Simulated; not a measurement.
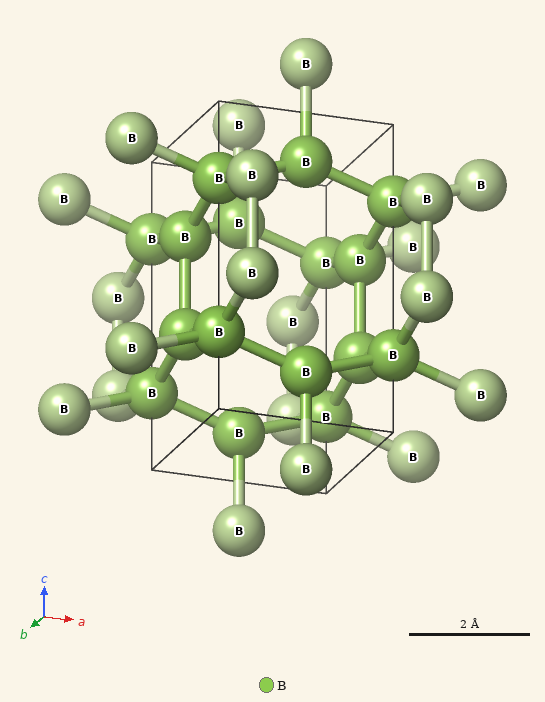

Fig. 1: The starting structure (ball-and-stick view of the cell of the calculation, seen at an oblique angle; neighbours outside the cell are drawn fainter).

# Run report: B, geometry relaxation (part 1 of 2)

System: B (P4₂/mmc, 6 atoms in the cell).
Method: DFT PBE, scalar-relativistic, plane waves, PAW, no spin polarisation.

The structure was made by a generator, so it may or may not be a known phase.

**Input**
```yaml
crystal:
  lattice:
    - [3.1216252595, 0.0, 0.0]
    - [0.0, 3.1216252595, 0.0]
    - [0.0, 0.0, 5.4854456465]
  atoms:
    - { symbol: B, position: [0.0, 0.5, 0.3414594381] }
    - { symbol: B, position: [0.5, 0.0, 0.1585405619] }
    - { symbol: B, position: [0.0, 0.5, 0.6585405619] }
    - { symbol: B, position: [0.5, 0.0, 0.8414594381] }
    - { symbol: B, position: [0.0, 0.0, 0.75] }
    - { symbol: B, position: [0.0, 0.0, 0.25] }
basis:
  ecutwfc: 420
kpoints:
  mp_grid: { grid: [12, 12, 8] }
hamiltonian:
  xc: pbe
scf:
  occupations: { method: gaussian, width: 0.1 }
output:
  forces: true
  stress: true
  eigenvalues: true
  write_density: true
  write_potential: true
  elf: true
  volumetric_format: npy
relax:
  adjacent_minimum: "off"
  f_tol: 0.01
  max_steps: 80
  cell: { stress_tol: 0.05 }
```

Machine: 1 thread of Arm Neoverse V1, 24 GiB of memory available, shared host.

Command:
```bash
dft run input.yaml --threads 1 --pin off --max-ram 2560MiB --backend cpu --events-out ev --progress --plain --runs-dir out
```

**The program's output**
```
Engine: dft, aarch64-unknown-linux-gnu
Pseudopotentials: kind: paw
Pseudopotential: B, paw, valence charge 3, recommended cutoff 420 eV (normal), B.paw
Functional definition: PBE
  parameter kappa = 0.804
  parameter beta = 0.06672455060314922
  exchange = pbe_x(kappa = kappa, mu = beta*pi^2/3)
  correlation = pbe_c(beta = beta)
Crystal: 6 atoms, lattice volume = 53.453 Å³
Basis set: ecut = 420 eV, 1035 PW (Γ), exchange–correlation on 48×48×80 points (8 copies of the dense FFT grid, shifted against one another)
Bands: 15, of which v1, the nominal top of the filled ones, is band 9 counted from 1 (8 counted from 0)
Symmetry: 16 space group operations
Space group: P42/mmc (ITA 131), of the structure as read, at distance tolerance 3.8e-5 Å
k-points: 140 of 1152
Non-local potential: B, projectors of the file, l = 0: 2, l = 1: 2, l = 2: 1
PAW form: soft (Blöchl's): semilocal exchange-correlation on the pseudo side does not see the compensation charge
PAW one-centre angular grid: B, 110 points (default); XC on 64 Gauss nodes
Initial density: superposition of atomic densities (neutral atoms: chi_scale 0, normalization atom), corrected by the library's trained network
Initial wavefunctions: pseudopotential atomic-orbital guess
Functional: x = pbe(κ = 0.804, μ = 0.2195149727645171), c = pbe(β = 0.06672455060314922)
SCF iter   1: F=—  HF=-931.715971 eV  |F-HF|=—  |Δ(HF+E_count)|=         —  Δρ=7.60e-3  dr2=3.17e-2  ethr=1.77e-3  ⟨swp⟩=6.3  Hψ=12060  notcnv=0
preconditioner: auto → none  [metal: Δε(μ)=0.009 eV  Ē_g=10.020 eV  σ=0.100 eV  W_gap=0.05  n_scr=6 (ndim 8)  ℏωp=21.5 eV  f_vac=0.000  D(μ)=1.36/eV (n_scr^D=6)  sad-step TF]
SCF iter   2: F=—  HF=-931.711284 eV  |F-HF|=—  |Δ(HF+E_count)|=   4.69e-3  Δρ=4.43e-3  dr2=1.12e-2  ethr=1.76e-4  ⟨swp⟩=1.0  Hψ=3220  notcnv=0  defer=1
SCF iter   3: F=—  HF=-931.709078 eV  |F-HF|=—  |Δ(HF+E_count)|=   2.21e-3  Δρ=3.06e-4  dr2=3.83e-5  ethr=6.20e-5  ⟨swp⟩=2.6  Hψ=3155  notcnv=0  defer=1
SCF iter   4: F=—  HF=-931.709125 eV  |F-HF|=—  |Δ(HF+E_count)|=   4.71e-5  Δρ=6.35e-5  dr2=2.86e-6  ethr=2.13e-7  ⟨swp⟩=2.1  Hψ=3156  notcnv=0  defer=1
iter 5 did not close the SCF: its close was put off for the readings that it lacked (scf_convergence_deferred on its scf_iter line)
SCF iter   5: F=-931.709125 eV  HF=-931.709125 eV  |F-HF|=1.91e-8  |Δ(HF+E_count)|=   5.87e-7  Δρ=7.33e-6  dr2=2.26e-8  ethr=1.59e-8  ⟨swp⟩=2.0  Hψ=3100  notcnv=0  defer=1
SCF iter   6: F=-931.709125 eV  HF=-931.709125 eV  |F-HF|=1.20e-9  |Δ(HF+E_count)|=   2.34e-8  Δρ=2.15e-6  dr2=1.38e-9  ethr=1.25e-10  ⟨swp⟩=8.5  Hψ=13855  notcnv=0
SCF 1 converged in 6 iterations: F = -931.709125 eV  dr2 = 1.38e-9
  greatest PAW one-centre occupation: 0.586 electrons in one spin orbital (limit 2), on the B atom at site 5 (counted from 0), in its partial waves of l = 0
relax step   1: F+E_penalty+E_count = -931.70912490 eV  Δ(F+E_penalty+E_count) = +0.000e0 eV  max|allowed force component| = 9.110e-2 eV/Å  Δτ_max = 0.0000 Å  P = -0.032 GPa  Ω = 53.453 Å³  (6 SCF iters, dr2 threshold 1.00e-7 eV, accepted)
Crystal: 6 atoms, lattice volume = 53.469 Å³
Basis set: ecut = 420 eV, 1043 PW (Γ), exchange–correlation on 48×48×80 points (8 copies of the dense FFT grid, shifted against one another)
Initial density: handed on by an earlier stage of this run
Initial wavefunctions: those handed on with the density
iter 1 solved again at ethr=2.31e-7 eV; its pass at ethr=3.10e-3 eV (dr2=4.15e-5 eV) is discarded
SCF iter   1: F=—  HF=-931.709537 eV  |F-HF|=—  |Δ(HF+E_count)|=         —  Δρ=3.07e-4  dr2=3.88e-5  ethr=2.31e-7  ⟨swp⟩=2.5  Hψ=13304  notcnv=0
preconditioner: auto → none  [metal: Δε(μ)=0.010 eV  Ē_g=10.012 eV  σ=0.100 eV  W_gap=0.06  n_scr=6 (ndim 8)  ℏωp=21.5 eV  f_vac=0.000  D(μ)=1.32/eV (n_scr^D=6)]
SCF iter   2: F=—  HF=-931.709549 eV  |F-HF|=—  |Δ(HF+E_count)|=   1.21e-5  Δρ=1.22e-4  dr2=3.93e-6  ethr=2.15e-7  ⟨swp⟩=2.1  Hψ=3234  notcnv=0
iter 3 did not close the SCF: its close was put off for the readings that it lacked (scf_convergence_deferred on its scf_iter line)
SCF iter   3: F=-931.709550 eV  HF=-931.709550 eV  |F-HF|=7.78e-8  |Δ(HF+E_count)|=   3.27e-7  Δρ=2.51e-5  dr2=1.09e-7  ethr=2.18e-8  ⟨swp⟩=2.2  Hψ=3388  notcnv=0
iter 4 did not close the SCF: its close was put off for the readings that it lacked (scf_convergence_deferred on its scf_iter line)
SCF iter   4: F=-931.709550 eV  HF=-931.709550 eV  |F-HF|=1.35e-10  |Δ(HF+E_count)|=   8.31e-8  Δρ=1.61e-6  dr2=9.56e-10  ethr=6.06e-10  ⟨swp⟩=2.1  Hψ=3377  notcnv=0
iter 5 did not close the SCF: its close was put off for the readings that it lacked (scf_convergence_deferred on its scf_iter line)
SCF iter   5: F=-931.709550 eV  HF=-931.709550 eV  |F-HF|=2.52e-11  |Δ(HF+E_count)|=  8.64e-11  Δρ=3.18e-7  dr2=2.82e-11  ethr=5.31e-12  ⟨swp⟩=2.0  Hψ=3250  notcnv=0
SCF iter   6: F=-931.709550 eV  HF=-931.709550 eV  |F-HF|=7.96e-13  |Δ(HF+E_count)|=  2.97e-11  Δρ=3.97e-8  dr2=4.63e-13  ethr=1.00e-12  ⟨swp⟩=4.4  Hψ=9171  notcnv=0
SCF 2 converged in 6 iterations: F = -931.709550 eV  dr2 = 4.63e-13
relax step   2: F+E_penalty+E_count = -931.70954964 eV  Δ(F+E_penalty+E_count) = -4.247e-4 eV  max|allowed force component| = 4.385e-2 eV/Å  Δτ_max = 0.0021 Å  P = +0.065 GPa  Ω = 53.469 Å³  energy of the carried Pulay correction = -2.722e-5 eV  (6 SCF iters, dr2 threshold 5.19e-7 eV, accepted)
Crystal: 6 atoms, lattice volume = 53.513 Å³
iter 1 solved again at ethr=7.20e-7 eV; its pass at ethr=3.10e-3 eV (dr2=1.30e-4 eV) is discarded
SCF iter   1: F=—  HF=-931.709641 eV  |F-HF|=—  |Δ(HF+E_count)|=         —  Δρ=4.65e-4  dr2=1.34e-4  ethr=7.20e-7  ⟨swp⟩=1.7  Hψ=12235  notcnv=0
preconditioner: auto → none  [metal: Δε(μ)=0.010 eV  Ē_g=10.003 eV  σ=0.100 eV  W_gap=0.06  n_scr=6 (ndim 8)  ℏωp=21.5 eV  f_vac=0.000  D(μ)=1.34/eV (n_scr^D=6)]
SCF iter   2: F=—  HF=-931.709616 eV  |F-HF|=—  |Δ(HF+E_count)|=   2.47e-5  Δρ=1.41e-4  dr2=7.87e-6  ethr=7.20e-7  ⟨swp⟩=2.4  Hψ=3289  notcnv=0
SCF iter   3: F=—  HF=-931.709614 eV  |F-HF|=—  |Δ(HF+E_count)|=   1.78e-6  Δρ=2.96e-5  dr2=2.08e-7  ethr=4.37e-8  ⟨swp⟩=2.6  Hψ=3433  notcnv=0
iter 4 did not close the SCF: its close was put off for the readings that it lacked (scf_convergence_deferred on its scf_iter line)
SCF iter   4: F=-931.709614 eV  HF=-931.709614 eV  |F-HF|=1.15e-9  |Δ(HF+E_count)|=   6.05e-8  Δρ=3.89e-6  dr2=3.52e-9  ethr=1.16e-9  ⟨swp⟩=1.4  Hψ=2407  notcnv=0
iter 5 did not close the SCF: its close was put off for the readings that it lacked (scf_convergence_deferred on its scf_iter line)
SCF iter   5: F=-931.709614 eV  HF=-931.709614 eV  |F-HF|=4.96e-11  |Δ(HF+E_count)|=   1.54e-9  Δρ=5.68e-7  dr2=7.49e-11  ethr=1.96e-11  ⟨swp⟩=2.6  Hψ=3417  notcnv=0
SCF iter   6: F=-931.709614 eV  HF=-931.709614 eV  |F-HF|=4.55e-13  |Δ(HF+E_count)|=  5.53e-11  Δρ=3.16e-8  dr2=3.78e-13  ethr=1.00e-12  ⟨swp⟩=4.5  Hψ=10146  notcnv=0
SCF 3 converged in 6 iterations: F = -931.709614 eV  dr2 = 3.78e-13
  greatest PAW one-centre occupation: 0.585 electrons in one spin orbital (limit 2), on the B atom at site 5 (counted from 0), in its partial waves of l = 0
relax step   3: F+E_penalty+E_count = -931.70961443 eV  Δ(F+E_penalty+E_count) = -6.479e-5 eV  max|allowed force component| = 5.043e-3 eV/Å  Δτ_max = 0.0015 Å  P = -0.045 GPa  Ω = 53.513 Å³  energy of the carried Pulay correction = -1.041e-4 eV  (6 SCF iters, dr2 threshold 1.37e-7 eV, accepted)
Crystal: 6 atoms, lattice volume = 53.505 Å³
iter 1 solved again at ethr=3.41e-8 eV; its pass at ethr=3.10e-3 eV (dr2=6.14e-6 eV) is discarded
SCF iter   1: F=—  HF=-931.709619 eV  |F-HF|=—  |Δ(HF+E_count)|=         —  Δρ=9.96e-5  dr2=6.69e-6  ethr=3.41e-8  ⟨swp⟩=2.2  Hψ=12875  notcnv=0
preconditioner: auto → none  [metal: Δε(μ)=0.009 eV  Ē_g=10.006 eV  σ=0.100 eV  W_gap=0.05  n_scr=6 (ndim 8)  ℏωp=21.5 eV  f_vac=0.000  D(μ)=1.33/eV (n_scr^D=6)]
SCF iter   2: F=—  HF=-931.709639 eV  |F-HF|=—  |Δ(HF+E_count)|=   1.94e-5  Δρ=2.92e-5  dr2=3.52e-7  ethr=3.41e-8  ⟨swp⟩=2.6  Hψ=3353  notcnv=0
iter 3 did not close the SCF: its close was put off for the readings that it lacked (scf_convergence_deferred on its scf_iter line)
SCF iter   3: F=-931.709638 eV  HF=-931.709638 eV  |F-HF|=1.82e-9  |Δ(HF+E_count)|=   7.57e-8  Δρ=6.85e-6  dr2=1.19e-8  ethr=1.95e-9  ⟨swp⟩=2.2  Hψ=3371  notcnv=0
iter 4 did not close the SCF: its close was put off for the readings that it lacked (scf_convergence_deferred on its scf_iter line)
SCF iter   4: F=-931.709638 eV  HF=-931.709638 eV  |F-HF|=6.97e-11  |Δ(HF+E_count)|=   2.45e-9  Δρ=6.69e-7  dr2=9.41e-11  ethr=6.62e-11  ⟨swp⟩=2.1  Hψ=3377  notcnv=0
iter 5 did not close the SCF: its close was put off for the readings that it lacked (scf_convergence_deferred on its scf_iter line)
SCF iter   5: F=-931.709638 eV  HF=-931.709638 eV  |F-HF|=2.27e-12  |Δ(HF+E_count)|=  7.66e-11  Δρ=1.02e-7  dr2=2.65e-12  ethr=1.00e-12  ⟨swp⟩=1.6  Hψ=2650  notcnv=0
SCF iter   6: F=-931.709638 eV  HF=-931.709638 eV  |F-HF|=0.00e0  |Δ(HF+E_count)|=  2.84e-12  Δρ=1.15e-8  dr2=3.76e-14  ethr=1.00e-12  ⟨swp⟩=3.6  Hψ=7445  notcnv=0
SCF 4 converged in 6 iterations: F = -931.709638 eV  dr2 = 3.76e-14
relax step   4: F+E_penalty+E_count = -931.70963847 eV  Δ(F+E_penalty+E_count) = -2.404e-5 eV  max|allowed force component| = 3.507e-4 eV/Å  Δτ_max = 0.0000 Å  P = +0.003 GPa  Ω = 53.505 Å³  energy of the carried Pulay correction = -9.015e-5 eV  (6 SCF iters, accepted)
Initial wavefunctions: pseudopotential atomic-orbital guess (no wavefunctions were taken with the density)
iter 1 solved again at ethr=2.28e-8 eV; its pass at ethr=3.10e-3 eV (dr2=4.10e-6 eV) is discarded
SCF iter   1: F=—  HF=-931.709709 eV  |F-HF|=—  |Δ(HF+E_count)|=         —  Δρ=7.47e-6  dr2=1.31e-9  ethr=2.28e-8  ⟨swp⟩=3.9  Hψ=17497  notcnv=0
SCF iter   2: F=—  HF=-931.709732 eV  |F-HF|=—  |Δ(HF+E_count)|=   2.29e-5  Δρ=3.74e-6  dr2=3.29e-10  ethr=7.28e-12  ⟨swp⟩=2.5  Hψ=3600  notcnv=0
iter 3 did not close the SCF: its close was put off for the readings that it lacked (scf_convergence_deferred on its scf_iter line)
SCF iter   3: F=-931.709732 eV  HF=-931.709732 eV  |F-HF|=2.16e-11  |Δ(HF+E_count)|=   5.50e-8  Δρ=1.91e-7  dr2=1.38e-11  ethr=1.83e-12  ⟨swp⟩=2.0  Hψ=3365  notcnv=0
iter 4 did not close the SCF: its close was put off for the readings that it lacked (scf_convergence_deferred on its scf_iter line)
SCF iter   4: F=-931.709732 eV  HF=-931.709732 eV  |F-HF|=3.41e-13  |Δ(HF+E_count)|=  2.38e-11  Δρ=6.29e-8  dr2=1.41e-12  ethr=1.00e-12  ⟨swp⟩=1.0  Hψ=2100  notcnv=0
iter 5 did not close the SCF: its close was put off for the readings that it lacked (scf_convergence_deferred on its scf_iter line)
SCF iter   5: F=-931.709732 eV  HF=-931.709732 eV  |F-HF|=3.41e-13  |Δ(HF+E_count)|=  5.68e-13  Δρ=1.27e-8  dr2=3.96e-14  ethr=1.00e-12  ⟨swp⟩=1.0  Hψ=2100  notcnv=0
iter 6 did not close the SCF: its close was put off for the readings that it lacked (scf_convergence_deferred on its scf_iter line)
SCF iter   6: F=-931.709732 eV  HF=-931.709732 eV  |F-HF|=0.00e0  |Δ(HF+E_count)|=  2.27e-13  Δρ=3.05e-9  dr2=2.34e-15  ethr=1.00e-12  ⟨swp⟩=1.0  Hψ=2100  notcnv=0
SCF iter   7: F=-931.709732 eV  HF=-931.709732 eV  |F-HF|=1.14e-13  |Δ(HF+E_count)|=    0.00e0  Δρ=1.18e-9  dr2=3.74e-16  ethr=1.00e-12  ⟨swp⟩=2.9  Hψ=7690  notcnv=0
SCF 5 converged in 7 iterations: F = -931.709732 eV  dr2 = 3.74e-16
relax step   5: F+E_penalty+E_count = -931.70973208 eV  Δ(F+E_penalty+E_count) = -9.361e-5 eV  max|allowed force component| = 3.412e-4 eV/Å  Δτ_max = 0.0000 Å  P = +0.005 GPa  Ω = 53.505 Å³  stress off target by 1.03e-2 GPa  SCF on the basis re-selected at this cell (its energy is not comparable with the rows above)  (7 SCF iters)
```

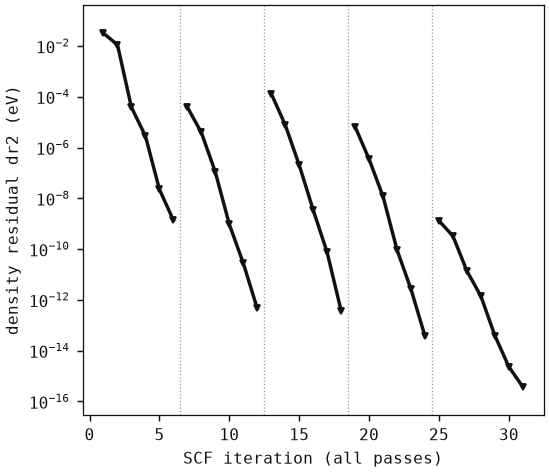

Fig. 2: Convergence of the self-consistent field: density residual dr2 against the SCF iteration. The dotted lines part the SCF passes of the relaxation: geometry steps, rejected trials and re-solves on a re-selected basis. The 5 passes take 6 to 7 iterations each, 31 in all.

Cost: the PBE cell relaxation behind this (6 atoms in its input) needed 37 s of wall time on one thread of Arm Neoverse V1. The machine was shared, so the time is rough. The program was a development build.
